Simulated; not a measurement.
## Electronic structure of C2H6ClSi (doublet) in real space

Input

```
crystal:
  periodic: [false, false, false]
  atoms:
    - {symbol: C, position_ang: [0.246826, -1.066997, -0.568913]}
    - {symbol: C, position_ang: [-2.408207, 0.171106, -1.500686]}
    - {symbol: Cl, position_ang: [-1.142863, -2.224447, -3.213254]}
    - {symbol: Si, position_ang: [-1.412565, -1.394711, -1.306579]}
    - {symbol: H, position_ang: [0.829431, -1.838301, -0.051677]}
    - {symbol: H, position_ang: [0.765454, -0.108106, -0.690249]}
    - {symbol: H, position_ang: [-2.140736, -2.420729, -0.507411]}
    - {symbol: H, position_ang: [-1.861522, 0.903417, -2.116002]}
    - {symbol: H, position_ang: [-2.609813, 0.628161, -0.517963]}
    - {symbol: H, position_ang: [-3.372687, -0.032419, -1.991257]}
basis:
  gaussian: {orbitals: def2-TZVPD}
magnetization: {spin_polarized: true, initial_magnetization: 1}
hamiltonian: {xc: {name: PBE0}}
output: {forces: true, orbitals: {seedname: orbitals}}
```

Command:

```sh
dft run input.yaml --threads 2 --pin off --max-ram 4350MiB --events-out events.jsonl --progress --plain --runs-dir runs
```

Geometry: r2SCAN-D4/def2-SVP.

All numbers below come from an electronic-structure code, isolated molecule in a Gaussian basis; Kohn-Sham density functional theory, functional PBE0.

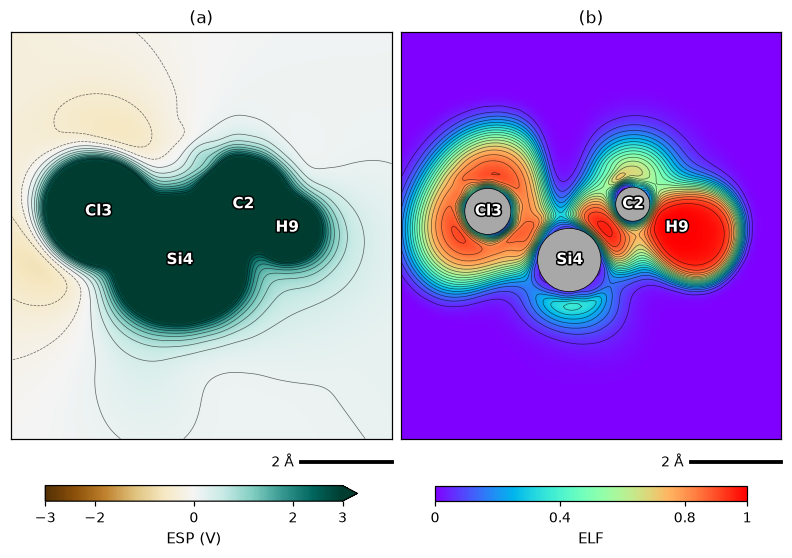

Figure 1. (a) electrostatic potential; (b) ELF on the plane of atoms Si4, C2 and H9. Grey discs cover the atomic cores in the ELF map.

Interpret the plot.

Answer.
- Atoms in the plane: C, Cl, Si and H.
- C–Si (1.87 Å): the ELF peaks at about 0.95 between the atoms (localised, covalent bonding).
- Si–Cl (2.10 Å): the ELF peaks at about 0.85 between the atoms; a polar covalent bond.
- C–H (1.10 Å): the ELF climbs to about 1 towards the hydrogen, as it does in any bond to H (an ordinary covalent bond to hydrogen).
- The ELF also peaks beside Cl3, away from the bonds: non-bonding electrons, paired or unpaired.
- In this plane, outside the dense part of the molecule, the potential is most negative (−0.7 V) near Cl3.

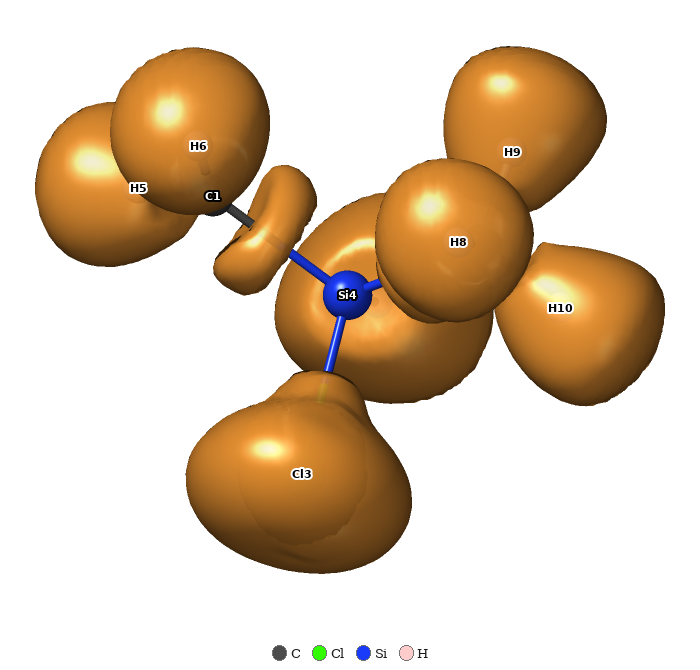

Figure 2. Isosurface of the electron localisation function at 0.8 (orange), seen at a tilt. Core shells and regions of very low density are left out.

Describe the localisation domains.

Answer. The surface consists of two regions between bonded C–Si atoms (shared pairs), six regions around hydrogen nuclei and one region on Cl in which the atom's valence shell and bonds are merged. Profiles from the grid: C–Si (1.85 Å): the ELF peaks at about 0.95 between the atoms; localised, covalent bonding.

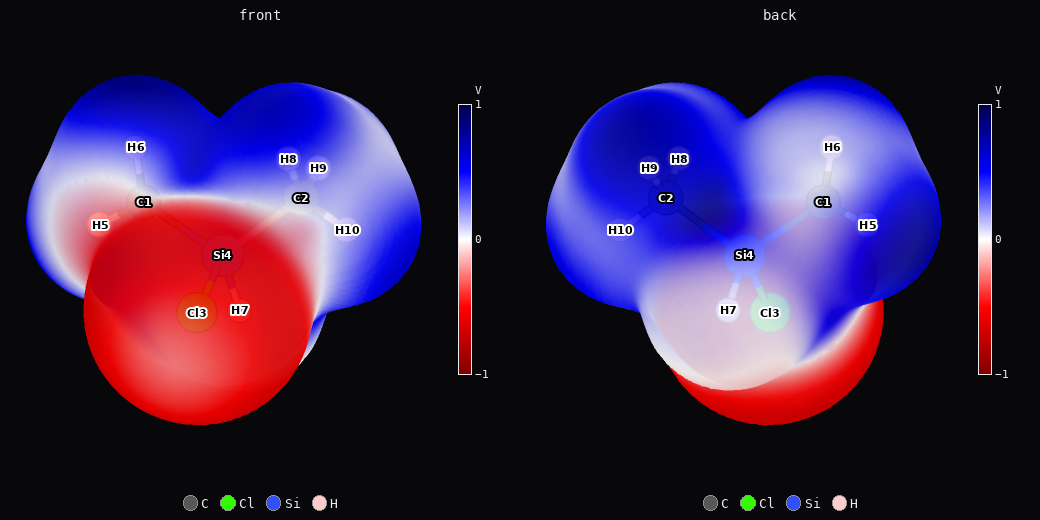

Figure 3. The molecular electrostatic potential painted on the density surface at 0.001 e/bohr³, seen from the front and from behind; red is negative and blue positive.

Describe the electrostatic potential map.

Answer. The most negative region (about −0.7 V) lies over Cl3, the most positive (about +0.8 V) over Si4, H5 and H6.

What dipole moment does the calculation give?

Answer. Its dipole moment is 2.13 D.

Time and hardware: the run behind this (10 atoms in its input) took 21 s of wall time on 2 threads of Intel Xeon at 2.5 GHz (Skylake/Cascade Lake). The host was shared with other jobs. The program was a development build.
